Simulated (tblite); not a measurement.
C3H8O2Si2: geometry relaxation

The run: geometry relaxation of C3H8O2Si2, SMILES O=C(O)[SiH]1C[SiH2]C1. Method and program: GFN2-xTB geometry optimisation, gas phase (tblite 0.8.0).

It belongs to a series of runs on one base structure; here: H on Si replaced by COOH.

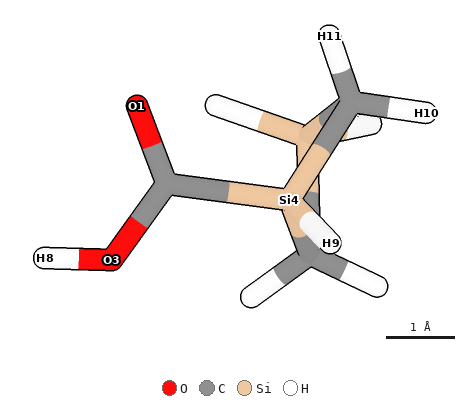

*The starting structure (stick view, seen at a tilt; atoms are numbered from 1 in the order of the input).*

Bond lengths as drawn: C–H 1.10 to 1.12 Å, C–O 1.25 to 1.40 Å, C–Si 1.85 to 1.88 Å, H–O 1.01 Å and H–Si 1.44 to 1.47 Å.

Input
```
{"job": {"kind": "relax", "xc": "GFN2-xTB", "basis": "xTB"}, "charge": 0, "multiplicity": 1}
O      1.823600     0.771300     1.561300
C      1.758500     0.326100     0.399300
O      2.741100    -0.485900    -0.172500
Si     0.284800     0.753000    -0.625800
C     -1.255300     1.128100     0.352800
Si    -1.382600    -0.718500     0.625700
C     -0.542100    -0.874800    -1.046800
H      3.583000    -0.766500     0.303900
H      0.541500     1.631000    -1.732300
H     -2.091200     1.458100    -0.301400
H     -1.111300     1.723100     1.262500
H     -2.758800    -1.224000     0.625000
H     -0.544700    -1.194700     1.723100
H      0.205800    -1.709300    -1.102700
H     -1.257000    -0.809100    -1.893900
```

The first line tells a small driver script what to run in tblite; the rest is the geometry in Å.

Launch command:
```bash
OMP_NUM_THREADS=1 python <driver script> task.json out
```

The program's output
```
step      E/eV     max force
  0    -598.95494    4.041
  1    -599.21214    3.806
  2    -599.36733    0.960
  3    -599.46108    1.018
  4    -599.65182    0.799
  5    -599.67762    0.383
  6    -599.69586    0.298
  7    -599.70629    0.358
  8    -599.71704    0.302
  9    -599.72513    0.306
 10    -599.73243    0.198
 11    -599.73695    0.183
 12    -599.74024    0.142
 13    -599.74363    0.148
 14    -599.74776    0.192
 15    -599.75228    0.197
 16    -599.75621    0.166
 17    -599.75903    0.124
 18    -599.76127    0.100
 19    -599.76337    0.141
 20    -599.76565    0.150
 21    -599.76863    0.161
 22    -599.77269    0.169
 23    -599.77769    0.183
 24    -599.78306    0.171
 25    -599.78823    0.197
 26    -599.79334    0.251
 27    -599.79914    0.257
 28    -599.80459    0.226
 29    -599.80846    0.175
 30    -599.81126    0.165
 31    -599.81381    0.190
 32    -599.81695    0.172
 33    -599.82042    0.198
 34    -599.82352    0.179
 35    -599.82662    0.263
 36    -599.83026    0.302
 37    -599.83528    0.276
 38    -599.83949    0.204
 39    -599.84265    0.128
 40    -599.84405    0.096
 41    -599.84489    0.071
 42    -599.84566    0.077
 43    -599.84695    0.122
 44    -599.84824    0.120
 45    -599.84952    0.089
 46    -599.85030    0.068
 47    -599.85081    0.059
 48    -599.85136    0.070
 49    -599.85226    0.087
 50    -599.85347    0.096
 51    -599.85486    0.112
 52    -599.85631    0.108
 53    -599.85785    0.092
 54    -599.85890    0.069
 55    -599.85956    0.077
 56    -599.86027    0.064
 57    -599.86088    0.076
 58    -599.86143    0.054
 59    -599.86194    0.058
 60    -599.86255    0.059
 61    -599.86331    0.076
 62    -599.86403    0.069
 63    -599.86454    0.053
 64    -599.86494    0.052
 65    -599.86541    0.061
 66    -599.86598    0.075
 67    -599.86649    0.053
 68    -599.86680    0.042
 69    -599.86699    0.041
 70    -599.86715    0.039
 71    -599.86730    0.028
 72    -599.86742    0.030
 73    -599.86754    0.028
 74    -599.86768    0.036
 75    -599.86787    0.042
 76    -599.86810    0.037
 77    -599.86835    0.033
 78    -599.86861    0.040
 79    -599.86893    0.050
 80    -599.86936    0.053
 81    -599.86990    0.052
 82    -599.87047    0.051
 83    -599.87094    0.077
 84    -599.87142    0.050
 85    -599.87180    0.042
 86    -599.87202    0.044
 87    -599.87222    0.039
 88    -599.87257    0.051
 89    -599.87295    0.053
 90    -599.87334    0.045
 91    -599.87360    0.030
 92    -599.87372    0.026
 93    -599.87379    0.020
 94    -599.87387    0.049
 95    -599.87399    0.026
 96    -599.87420    0.025
 97    -599.87440    0.020
 98    -599.87447    0.032
 99    -599.87452    0.021
100    -599.87459    0.035
101    -599.87473    0.035
102    -599.87500    0.038
103    -599.87546    0.060
104    -599.87614    0.109
105    -599.87683    0.110
106    -599.87739    0.110
107    -599.87773    0.141
108    -599.87793    0.120
109    -599.87843    0.066
110    -599.87897    0.144
111    -599.87967    0.123
112    -599.88102    0.150
113    -599.88201    0.126
114    -599.87960    0.589
115    -599.88284    0.051
116    -599.88327    0.040
117    -599.88194    0.496
118    -599.88400    0.032
119    -599.88433    0.043
120    -599.88438    0.320
121    -599.88505    0.067
122    -599.88532    0.069
123    -599.88566    0.355
124    -599.88663    0.039
125    -599.88716    0.040
126    -599.88437    0.653
127    -599.88814    0.068
128    -599.88859    0.057
129    -599.88680    0.490
130    -599.88919    0.038
131    -599.88944    0.026
132    -599.88970    0.121
133    -599.88986    0.071
134    -599.89002    0.025
135    -599.89026    0.044
136    -599.89040    0.048
137    -599.89054    0.024
138    -599.89068    0.065
139    -599.89079    0.091
140    -599.89091    0.094
141    -599.89104    0.081
142    -599.89123    0.056
143    -599.89149    0.058
144    -599.89173    0.045
145    -599.89186    0.034
146    -599.89192    0.055
147    -599.89201    0.026
148    -599.89214    0.033
149    -599.89225    0.025
150    -599.89234    0.028
151    -599.89246    0.049
152    -599.89259    0.052
153    -599.89268    0.038
154    -599.89274    0.029
155    -599.89278    0.013
156    -599.89282    0.023
157    -599.89285    0.014
158    -599.89290    0.020
159    -599.89296    0.028
160    -599.89305    0.036
161    -599.89316    0.035
162    -599.89329    0.036
163    -599.89342    0.036
164    -599.89340    0.120
165    -599.89359    0.025
166    -599.89364    0.027
167    -599.89375    0.067
168    -599.89380    0.016
169    -599.89384    0.015
170    -599.89390    0.013
171    -599.89393    0.019
172    -599.89396    0.024
173    -599.89398    0.023
174    -599.89400    0.009
```

Trajectory as extended XYZ (Å, eV, eV/Å), 7 of the 175 frames kept, from step=0 to step=174
```
15
Properties=species:S:1:pos:R:3:forces:R:3 step=0 energy=-598.95494
O     1.8236    0.7713    1.5613    0.3740  -1.3520  -2.6180
C     1.7585    0.3261    0.3993    2.7050   0.0090   3.0020
O     2.7411   -0.4859   -0.1725   -0.6370   0.6810   0.6660
Si    0.2848    0.7530   -0.6258   -0.3100   0.6290  -1.8300
C    -1.2553    1.1281    0.3528   -0.5290   1.0750   0.9080
Si   -1.3826   -0.7185    0.6257   -1.2070  -1.0950   0.6770
C    -0.5421   -0.8748   -1.0468    0.8060  -1.4560  -0.7250
H     3.5830   -0.7665    0.3039   -1.4540   0.8060  -0.0220
H     0.5415    1.6310   -1.7323    0.4020   0.4310  -0.4090
H    -2.0912    1.4581   -0.3014    0.6980   0.1920   0.7420
H    -1.1113    1.7231    1.2625   -0.5190   0.1660  -0.5070
H    -2.7588   -1.2240    0.6250    0.0380  -0.0830   0.1700
H    -0.5447   -1.1947    1.7231   -0.1200  -0.0690   0.0260
H     0.2058   -1.7093   -1.1027   -1.0840   0.4850  -0.5810
H    -1.2570   -0.8091   -1.8939    0.8380  -0.4180   0.5020
15
Properties=species:S:1:pos:R:3:forces:R:3 step=29 energy=-599.80846
O     1.9988    0.8657    1.4771   -0.0230  -0.0180  -0.0660
C     1.8029    0.4488    0.3621    0.0280   0.0650  -0.0010
O     2.7061   -0.3155   -0.2680    0.0620   0.0490  -0.0370
Si    0.2599    0.7234   -0.7437    0.0670   0.0950   0.0670
C    -1.1697    1.1155    0.4663   -0.0260  -0.0450   0.0200
Si   -1.5853   -0.7593    0.5686   -0.0240  -0.1710  -0.0310
C    -0.5032   -1.0064   -1.0119   -0.0100  -0.0050   0.0750
H     3.4986   -0.4333    0.2829    0.0510  -0.0630   0.0390
H     0.6965    1.5522   -1.8681   -0.0800   0.0400  -0.0180
H    -1.9840    1.7086    0.0642    0.0240   0.0490  -0.1030
H    -0.8674    1.5854    1.3964    0.0180   0.0030   0.0260
H    -2.9885   -1.1624    0.4410    0.0060   0.0560  -0.0030
H    -0.9844   -1.3987    1.7407   -0.0390  -0.0120   0.0110
H     0.2051   -1.8300   -1.0056   -0.0910  -0.0360  -0.0130
H    -1.0897   -1.0861   -1.9239    0.0370  -0.0060   0.0340
15
Properties=species:S:1:pos:R:3:forces:R:3 step=58 energy=-599.86143
O     2.1762    1.0144    1.3621    0.0170  -0.0240   0.0450
C     1.9540    0.5303    0.2803    0.0310   0.0380  -0.0120
O     2.9038   -0.1278   -0.3986    0.0150  -0.0090   0.0240
Si    0.2888    0.6190   -0.6611   -0.0350   0.0050   0.0110
C    -1.1136    1.0255    0.5749    0.0170   0.0270  -0.0120
Si   -1.7917   -0.7715    0.4949   -0.0310   0.0330  -0.0160
C    -0.4975   -1.1161   -0.8925   -0.0070   0.0180   0.0140
H     3.7346   -0.1459    0.1111   -0.0160  -0.0050  -0.0440
H     0.5113    1.4809   -1.8280   -0.0130  -0.0480  -0.0020
H    -1.8160    1.7735    0.2193   -0.0190   0.0060  -0.0010
H    -0.7708    1.3597    1.5500   -0.0080  -0.0190   0.0030
H    -3.1891   -0.8579    0.0587    0.0230  -0.0230  -0.0050
H    -1.6041   -1.5613    1.7124    0.0140  -0.0030  -0.0070
H     0.1606   -1.9665   -0.7339   -0.0210   0.0170  -0.0090
H    -0.9509   -1.2482   -1.8716    0.0330  -0.0110   0.0110
15
Properties=species:S:1:pos:R:3:forces:R:3 step=87 energy=-599.87222
O     2.2644    0.8634    1.4037   -0.0040  -0.0080  -0.0090
C     1.9995    0.5335    0.2751    0.0060  -0.0220   0.0150
O     2.9280    0.0214   -0.5456    0.0080   0.0120  -0.0040
Si    0.2928    0.6075   -0.5920    0.0200   0.0040  -0.0060
C    -1.1339    1.0234    0.6113   -0.0130  -0.0270   0.0000
Si   -1.8708   -0.7446    0.4441   -0.0310   0.0080   0.0140
C    -0.4609   -1.1443   -0.8047   -0.0130   0.0080   0.0100
H     3.7938   -0.0361   -0.1033   -0.0060   0.0140   0.0040
H     0.4719    1.4108   -1.8048   -0.0010   0.0040   0.0000
H    -1.7918    1.8211    0.2794    0.0020  -0.0050  -0.0110
H    -0.8166    1.2802    1.6178    0.0320   0.0220  -0.0030
H    -3.2132   -0.7742   -0.1423    0.0070  -0.0130  -0.0080
H    -1.8495   -1.5321    1.6784    0.0100  -0.0080  -0.0250
H     0.1862   -1.9714   -0.5244   -0.0080   0.0090   0.0060
H    -0.8043   -1.3507   -1.8148   -0.0080   0.0030   0.0190
15
Properties=species:S:1:pos:R:3:forces:R:3 step=116 energy=-599.88327
O     2.2215    0.4646    1.4635    0.0080  -0.0190   0.0190
C     2.0115    0.4584    0.2770    0.0300  -0.0040  -0.0260
O     3.0071    0.3706   -0.6167   -0.0020  -0.0050  -0.0050
Si    0.3106    0.5327   -0.5944   -0.0170   0.0110  -0.0040
C    -1.1002    1.0169    0.6032    0.0070   0.0170  -0.0050
Si   -1.9238   -0.7094    0.4378   -0.0180   0.0010   0.0040
C    -0.4992   -1.1991   -0.7598   -0.0170  -0.0030   0.0020
H     3.8724    0.3067   -0.1749    0.0020   0.0110   0.0190
H     0.5051    1.3003   -1.8255    0.0010   0.0070  -0.0160
H    -1.7190    1.8453    0.2707    0.0100   0.0040   0.0090
H    -0.7605    1.2586    1.6063   -0.0080   0.0120   0.0060
H    -3.2476   -0.6537   -0.1877    0.0080  -0.0290  -0.0140
H    -1.9757   -1.5085    1.6608   -0.0100  -0.0010   0.0190
H     0.1078   -2.0309   -0.4128    0.0170  -0.0020  -0.0100
H    -0.8146   -1.4447   -1.7695   -0.0110   0.0000   0.0010
15
Properties=species:S:1:pos:R:3:forces:R:3 step=145 energy=-599.89186
O     2.1007   -0.0104    1.4305    0.0180  -0.0080   0.0280
C     1.9754    0.3302    0.2809    0.0020   0.0000  -0.0250
O     3.0350    0.6038   -0.4935   -0.0320   0.0120   0.0020
Si    0.3194    0.5116   -0.6595   -0.0010  -0.0060  -0.0160
C    -1.0856    1.0598    0.5216    0.0050   0.0020  -0.0010
Si   -1.8614   -0.7000    0.5161   -0.0040   0.0130  -0.0050
C    -0.5543   -1.1907   -0.8081    0.0110   0.0030   0.0040
H     3.8661    0.4890    0.0006    0.0080  -0.0060   0.0090
H     0.5989    1.2753   -1.8769   -0.0040  -0.0020   0.0000
H    -1.7344    1.8295    0.1129    0.0110   0.0010  -0.0040
H    -0.7536    1.4114    1.4943   -0.0080   0.0000   0.0030
H    -3.2420   -0.7557    0.0282   -0.0150   0.0070   0.0020
H    -1.7462   -1.4144    1.7851    0.0030  -0.0150   0.0030
H     0.0510   -2.0579   -0.5602    0.0150   0.0030  -0.0040
H    -0.9733   -1.3734   -1.7938   -0.0080  -0.0060   0.0040
15
Properties=species:S:1:pos:R:3:forces:R:3 step=174 energy=-599.89400
O     2.1520   -0.2539    1.3250   -0.0030   0.0000  -0.0080
C     1.9925    0.2740    0.2525    0.0000   0.0020   0.0060
O     3.0147    0.8111   -0.4275    0.0030   0.0010  -0.0020
Si    0.3305    0.4572   -0.6768    0.0040   0.0030   0.0060
C    -1.0510    1.0562    0.5098   -0.0020   0.0030  -0.0010
Si   -1.8808   -0.6793    0.5203   -0.0040  -0.0010  -0.0060
C    -0.5815   -1.2253   -0.7898   -0.0030  -0.0020   0.0040
H     3.8503    0.7070    0.0620    0.0030  -0.0010   0.0020
H     0.6091    1.2058   -1.9035   -0.0040   0.0020   0.0010
H    -1.6764    1.8411    0.0936    0.0000   0.0030  -0.0010
H    -0.7094    1.4085    1.4790    0.0020  -0.0030  -0.0010
H    -3.2610   -0.6813    0.0256   -0.0010  -0.0020   0.0020
H    -1.8018   -1.3903    1.7946    0.0030   0.0030  -0.0040
H     0.0100   -2.0941   -0.5156    0.0020  -0.0030  -0.0010
H    -1.0016   -1.4287   -1.7710   -0.0020  -0.0030   0.0020
```

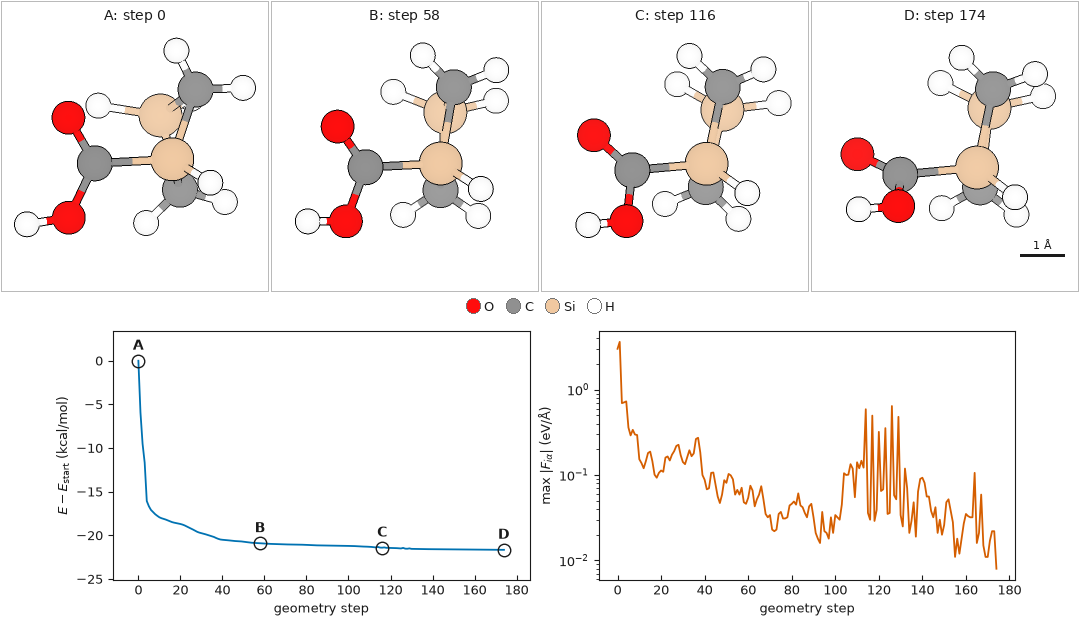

*Frames of the relaxation (ball-and-stick view, seen at a tilt) above the curves, on which the letters mark them (steps are counted from 0).*

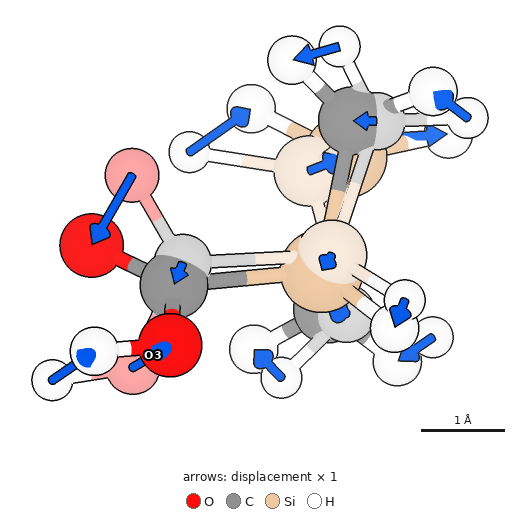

*Start (faint) and end (solid) with the displacements as blue arrows, at true length (ball-and-stick view, seen at a tilt). The two geometries are laid on each other by the best rigid fit.*

The atom that moves furthest after the best rigid fit is H8 (1.44 Å). Largest moves by element: H 1.44 Å, O 1.30 Å, Si 0.53 Å, C 0.40 Å. Among the contacts that change: C2–Si4 1.845 → 1.913 Å, C2–O3 1.397 → 1.340 Å, Si4–C5 1.863 → 1.917 Å, C5–Si6 1.871 → 1.924 Å. Among the angles that change: C2–O3–H8 123.8° → 110.9°, H14–C7–H15 115.8° → 106.8°, H10–C5–H11 115.2° → 106.8°. After 174 geometry steps the energy has fallen by 21.7 kcal/mol. The largest force component goes from 3 to 0.008 eV/Å. (Atoms are counted from 1 in the order of the input.)

Results in brief

```tsv
quantity	value
outcome	converged
total energy	−599.8940 eV
hardware	1 CPU thread, shared host
wall time	2 s
peak memory	0.18 GiB
```

Hardware: one thread of Arm Neoverse N1. The machine was shared with other jobs.
